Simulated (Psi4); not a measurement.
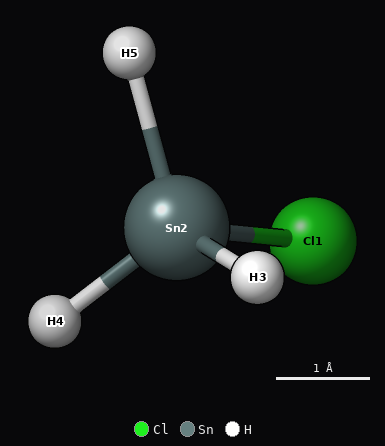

Fig. 1: The structure as given in the input (ball-and-stick view, seen at a tilt; atoms are numbered from 1 in the order of the input). Sticks mark near contacts. Bond lengths as drawn: Cl–Sn 2.33 Å and H–Sn 1.70 to 1.96 Å.

SnH₃Cl: energy and gradient calculation

- system: SnH₃Cl
- method: SVWN5/def2-SVP, RKS, core potentials def2 (Psi4 1.11)

A bond length was changed on purpose from its optimised value.

**The input (input.in)**
```
memory 1600 MB

molecule {
  0 1
  Cl
  Sn 1 R2
  H 2 R3 1 A3
  H 2 R4 3 A4 1 D4
  H 2 R5 3 A5 4 D5

  R2 = 2.333742
  R3 = 1.700008
  A3 = 106.05414
  R4 = 1.700058
  A4 = 112.6596
  D4 = 115.59198
  R5 = 1.955001
  A5 = 112.66156
  D5 = 128.81151
  symmetry c1
  no_reorient
  no_com
}

set {
  basis def2-SVP
  puream true
  e_convergence 1e-09
  d_convergence 1e-08
  scf_type pk
  dft_radial_points 99
  dft_spherical_points 590
}

E, wfn = gradient("scf", dft_functional={"name": "SVWN5", "x_functionals": {"LDA_X": {}}, "c_functionals": {"LDA_C_VWN": {}}}, return_wfn=True)
oeprop(wfn, "LOWDIN_CHARGES", "MULLIKEN_CHARGES", "WIBERG_LOWDIN_INDICES", title="SCF")
```

Launched with:
```bash
psi4 -i input.in -o input.out -n 1
```

**Log**
```
Psi4 1.11 release

gradient() will perform analytic gradient computation.

   => Loading Basis Set <=

    Name: DEF2-SVP
    Role: ORBITAL
    Keyword: BASIS

    !!!  WARNING: ECP capability is in beta. Please check occupations closely.  !!!

         ---------------------------------------------------------
                                   SCF
                              RKS Reference
                        1 Threads,   1525 MiB Core
         ---------------------------------------------------------

  ==> Geometry <==

    Molecular point group: c1
    Full point group: C1

    Geometry (in Angstrom), charge = 0, multiplicity = 1:

       Center              X                  Y                   Z               Mass
    ------------   -----------------  -----------------  -----------------  -----------------
         CL          -0.001353800670    -0.000782006759    -1.826341696389    34.968852682000
         SN          -0.001353800670    -0.000782006759     0.507400303611   119.902201630000
         H           -0.001353800670    -1.634491073867     0.977529949678     1.007825032230
         H           -1.416271016007     0.816038796599     0.977517578669     1.007825032230
         H            1.625661460282     0.938622155321     1.048112862090     1.007825032230

  Running in c1 symmetry.

  Rotational constants: A =      1.88651  B =      0.10906  C =      0.10845 [cm^-1]
  Rotational constants: A =  56556.08472  B =   3269.41287  C =   3251.19542 [MHz]
  Nuclear repulsion =  113.154327713801422

  Charge       = 0
  Multiplicity = 1
  Electrons    = 42
  Nalpha       = 21
  Nbeta        = 21

  ==> Algorithm <==

  SCF Algorithm Type is PK.
  DIIS enabled.
  MOM disabled.
  Fractional occupation disabled.
  Guess Type is SAD.
  Energy threshold   = 1.00e-09
  Density threshold  = 1.00e-08
  Integral threshold = 1.00e-12

  ==> Primary Basis <==

  Basis Set: DEF2-SVP
    Blend: DEF2-SVP
    Number of shells: 27
    Number of basis functions: 59
    Number of Cartesian functions: 62
    Spherical Harmonics?: true
    Max angular momentum: 2

  Core potential: DEF2-SVP
    Number of shells: 4
    Number of ECP primitives: 18
    Number of ECP core electrons: 28
    Max angular momentum: 3

  ==> DFT Potential <==

   => LibXC <=

    Version 7.1.2

   => Composite Functional: SVWN5 <=

    Slater exchange
    Vosko, Wilk & Nusair (VWN5)

    Deriv               =              1
    GGA                 =          FALSE
    Meta                =          FALSE

    Exchange Hybrid     =          FALSE
    MP2 Hybrid          =          FALSE

   => Exchange Functionals <=

    1.0000         XC_LDA_X

   => Correlation Functionals <=

    1.0000     XC_LDA_C_VWN

   => LibXC Density Thresholds  <==

    XC_LDA_C_VWN:  1.00E-15
    XC_LDA_X:  1.00E-15

   => Molecular Quadrature <=

    Radial Scheme          =       TREUTLER
    Pruning Scheme         =           NONE
    Nuclear Scheme         =       TREUTLER

    Blocking Scheme        =         OCTREE
    BS radius alpha        =              1
    Pruning alpha          =              1
    Radial Points          =             99
    Spherical Points       =            590
    Total Points           =         276875
    Total Blocks           =           2056
    Max Points             =            256
    Max Functions          =             59
    Weights Tolerance      =       1.00E-15

  ==> Integral Setup <==

  Using in-core PK algorithm.
   Calculation information:
      Number of atoms:                   5
      Number of AO shells:              27
      Number of primitives:             56
      Number of atomic orbitals:        62
      Number of basis functions:        59

      Integral cutoff                 1.00e-12
      Number of threads:                 1

  Performing in-core PK
  Using 3134670 doubles for integral storage.
  We computed 68552 shell quartets total.
  Whereas there are 71631 unique shell quartets.

  ==> DiskJK: Disk-Based J/K Matrices <==

    J tasked:                  Yes
    K tasked:                   No
    wK tasked:                  No
    Memory [MiB]:             1044
    Schwarz Cutoff:          1E-12

  Cached 100.0% of DFT collocation blocks in 0.098 [GiB].

  Minimum eigenvalue in the overlap matrix is 2.2319017384E-02.
  Reciprocal condition number of the overlap matrix is 5.9238312798E-03.
    Using symmetric orthogonalization.

  ==> Pre-Iterations <==

  SCF Guess: Superposition of Atomic Densities via on-the-fly atomic UHF (no occupation information).

   -------------------------
    Irrep   Nso     Nmo
   -------------------------
     A         59      59
   -------------------------
    Total      59      59
   -------------------------

  ==> Iterations <==

                        Total Energy        Delta E     RMS |[F,P]|

   @RKS iter SAD:  -673.09759659046802   -6.73098e+02   0.00000e+00
   @RKS iter   1:  -674.21494516101836   -1.11735e+00   6.00730e-03 ADIIS/DIIS
   @RKS iter   2:  -674.20613023683734    8.81492e-03   6.85445e-03 ADIIS/DIIS
   @RKS iter   3:  -674.29750376356537   -9.13735e-02   9.54869e-04 ADIIS/DIIS
   @RKS iter   4:  -674.29918561253544   -1.68185e-03   3.61619e-04 ADIIS/DIIS
   @RKS iter   5:  -674.29948585659213   -3.00244e-04   8.83704e-05 DIIS
   @RKS iter   6:  -674.29950866074216   -2.28042e-05   1.89343e-05 DIIS
   @RKS iter   7:  -674.29951015004679   -1.48930e-06   4.76395e-06 DIIS
   @RKS iter   8:  -674.29951023287890   -8.28321e-08   3.85614e-07 DIIS
   @RKS iter   9:  -674.29951023324395   -3.65048e-10   9.48744e-08 DIIS
   @RKS iter  10:  -674.29951023326726   -2.33058e-11   1.51161e-08 DIIS
   @RKS iter  11:  -674.29951023326987   -2.61480e-12   3.12734e-09 DIIS
  Energy and wave function converged.

  ==> Post-Iterations <==

   Electrons on quadrature grid:
      Ntotal   =   42.0000002513 ; deviation = 2.513e-07

    Orbital Energies [Eh]
    ---------------------

    Doubly Occupied:

       1A   -100.253686     2A     -9.116303     3A     -6.981203
       4A     -6.972762     5A     -6.972623     6A     -4.906181
       7A     -3.292481     8A     -3.287914     9A     -3.287744
      10A     -0.968619    11A     -0.963876    12A     -0.961828
      13A     -0.959266    14A     -0.958657    15A     -0.718141
      16A     -0.484848    17A     -0.325157    18A     -0.323158
      19A     -0.306337    20A     -0.262465    21A     -0.259395

    Virtual:

      22A     -0.070208    23A     -0.050989    24A     -0.001525
      25A      0.011178    26A      0.134093    27A      0.163530
      28A      0.172796    29A      0.176760    30A      0.260369
      31A      0.262191    32A      0.387768    33A      0.395649
      34A      0.407376    35A      0.505106    36A      0.593152
      37A      0.628650    38A      0.657969    39A      0.742330
      40A      0.744966    41A      0.757316    42A      0.764207
      43A      0.812785    44A      0.893182    45A      0.895943
      46A      1.169531    47A      1.305224    48A      1.410383
      49A      1.415921    50A      1.452466    51A      1.522616
      52A      1.544412    53A      1.646736    54A      1.805073
      55A      1.846160    56A     14.550145    57A     14.625634
      58A     14.755014    59A     51.478404

    Final Occupation by Irrep:
              A
    DOCC [    21 ]
    NA   [    21 ]
    NB   [    21 ]

  @RKS Final Energy:  -674.29951023326987

   => Energetics <=

    Nuclear Repulsion Energy =            113.1543277138014219
    One-Electron Energy =               -1238.8270993380278924
    Two-Electron Energy =                 496.8239323192408960
    DFT Exchange-Correlation Energy =     -45.4506709282842110
    Empirical Dispersion Energy =           0.0000000000000000
    VV10 Nonlocal Energy =                  0.0000000000000000
    Total Energy =                       -674.2995102332698707

Computation Completed

Properties will be evaluated at   0.000000,   0.000000,   0.000000 [a0]

Properties computed using the SCF density matrix

 Multipole Moments:

 ------------------------------------------------------------------------------------
     Multipole            Electronic (a.u.)      Nuclear  (a.u.)        Total (a.u.)
 ------------------------------------------------------------------------------------

 L = 1.  Multiply by 2.5417464519 to convert [e a0] to [Debye]
 Dipole X            :         -0.4201592            0.2933581           -0.1268011
 Dipole Y            :         -0.2426965            0.1694548           -0.0732417
 Dipole Z            :         32.7399437          -31.9020574            0.8378863
 Magnitude           :                                                    0.8505859

 ------------------------------------------------------------------------------------

	total time  =          3 seconds =       0.05 minutes

         ------------------------------------------------------------
                                   SCF GRAD
         ------------------------------------------------------------

  ==> Geometry <==

    Molecular point group: c1
    Full point group: C1

    Geometry (in Angstrom), charge = 0, multiplicity = 1:

       Center              X                  Y                   Z               Mass
    ------------   -----------------  -----------------  -----------------  -----------------
         CL          -0.001353800670    -0.000782006759    -1.826341696389    34.968852682000
         SN          -0.001353800670    -0.000782006759     0.507400303611   119.902201630000
         H           -0.001353800670    -1.634491073867     0.977529949678     1.007825032230
         H           -1.416271016007     0.816038796599     0.977517578669     1.007825032230
         H            1.625661460282     0.938622155321     1.048112862090     1.007825032230

  Nuclear repulsion =  113.154327713801422

  ==> Basis Set <==

  Basis Set: DEF2-SVP
    Blend: DEF2-SVP
    Number of shells: 27
    Number of basis functions: 59
    Number of Cartesian functions: 62
    Spherical Harmonics?: true
    Max angular momentum: 2

  Core potential: DEF2-SVP
    Number of shells: 4
    Number of ECP primitives: 18
    Number of ECP core electrons: 28
    Max angular momentum: 3

  ==> DirectJKGrad: Integral-Direct SCF Gradients <==

    Gradient:                    1
    J tasked:                  Yes
    K tasked:                   No
    wK tasked:                  No
    Integrals threads:           1
    Schwarz Cutoff:          1E-12

  ==> DFT Potential <==

   => LibXC <=

    Version 7.1.2

   => Composite Functional: SVWN5 <=

    Slater exchange
    Vosko, Wilk & Nusair (VWN5)

    Deriv               =              1
    GGA                 =          FALSE
    Meta                =          FALSE

    Exchange Hybrid     =          FALSE
    MP2 Hybrid          =          FALSE

   => Exchange Functionals <=

    1.0000         XC_LDA_X

   => Correlation Functionals <=

    1.0000     XC_LDA_C_VWN

   => LibXC Density Thresholds  <==

    XC_LDA_C_VWN:  1.00E-15
    XC_LDA_X:  1.00E-15

   => Molecular Quadrature <=

    Radial Scheme          =       TREUTLER
    Pruning Scheme         =           NONE
    Nuclear Scheme         =       TREUTLER

    Blocking Scheme        =         OCTREE
    BS radius alpha        =              1
    Pruning alpha          =              1
    Radial Points          =             99
    Spherical Points       =            590
    Total Points           =         276875
    Total Blocks           =           2056
    Max Points             =            256
    Max Functions          =             59
    Weights Tolerance      =       1.00E-15

  -Total Gradient:
     Atom            X                  Y                   Z
    ------   -----------------  -----------------  -----------------
       1       -0.000131755122    -0.000075786626     0.002956904805
       2       -0.033926131914    -0.019601359527    -0.009787090937
       3       -0.001125033291     0.003627854263    -0.001614888045
       4        0.002567852129    -0.002781694765    -0.001611524033
       5        0.032618040122     0.018832707151     0.010047697744

	total time  =          1 seconds =       0.02 minutes

Properties will be evaluated at   0.000000,   0.000000,   0.000000 [a0]

Properties computed using the SCF density matrix

  Mulliken Charges: (a.u.)
   Center  Symbol    Alpha    Beta     Spin     Total
       1    CL     8.61625  8.61625  0.00000 -0.23250
       2    SN    10.84298 10.84298  0.00000  0.31403
       3     H     0.51033  0.51033  0.00000 -0.02066
       4     H     0.51033  0.51033  0.00000 -0.02066
       5     H     0.52010  0.52010  0.00000 -0.04021

   Total alpha = 21.00000, Total beta = 21.00000, Total charge =  0.00000

  Lowdin Charges: (a.u.)
   Center  Symbol    Alpha    Beta     Spin     Total
       1    CL     8.53979  8.53979  0.00000 -0.07959
       2    SN    10.89604 10.89604  0.00000  0.20793
       3     H     0.52329  0.52329  0.00000 -0.04659
       4     H     0.52329  0.52329  0.00000 -0.04658
       5     H     0.51759  0.51759  0.00000 -0.03517

  Total alpha = 21.00000, Total beta = 21.00000, Total charge =  0.00000

  Wiberg Bond Indices using Orthogonal Lowdin Orbitals:

  Irrep: 1 Size: 5 x 5

                 1                   2                   3                   4                   5

    1     0.00000000000000     1.33618484309980     0.03140467465539     0.03140644341273     0.04279395421958
    2     1.33618484309980     0.00000000000000     0.97822937161887     0.97821798679910     0.93482973219344
    3     0.03140467465539     0.97822937161887     0.00000000000000     0.01984585448647     0.02183152458684
    4     0.03140644341273     0.97821798679910     0.01984585448647     0.00000000000000     0.02183177507479
    5     0.04279395421958     0.93482973219344     0.02183152458684     0.02183177507479     0.00000000000000

  Atomic Valences:

 #  #
 Irrep: 1
      1:    1.441789915387500
      2:    4.227461933711210
      3:    1.051311425347568
      4:    1.051302059773081
      5:    1.021286986074648

    Psi4 run time: 0:00:03.54
```

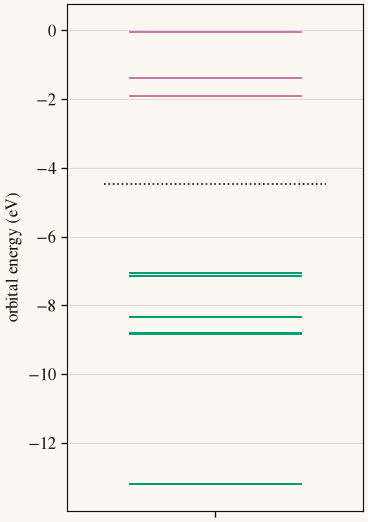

Fig. 2: Orbital energies near the frontier; the dotted line parts filled from empty levels, and levels within 0.02 eV of each other stand side by side. Highest filled −7.06 eV, lowest empty −1.91 eV, 5.15 eV apart.

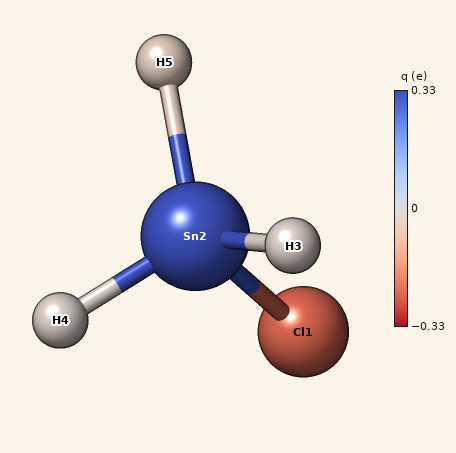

Fig. 3: Mulliken charges, as the colour of each atom (ball-and-stick view, seen at a tilt; atoms are numbered from 1 in the order of the input). By element: Cl −0.23, Sn +0.31 and H −0.04 to −0.02 e.

**Key numbers**

| quantity | value |
| --- | --- |
| outcome | converged |
| total energy | −674.299510 hartree |
| basis functions | 59 |
| largest force | 2.077 eV/Å |
| HOMO | −7.06 eV |
| LUMO | −1.91 eV |
| dipole moment | 2.16 D |
| hardware | 1 thread of AMD EPYC (Zen 5), 16 GiB of memory available, shared host |
| wall time | 4.2 s |
| peak memory | 0.34 GiB |
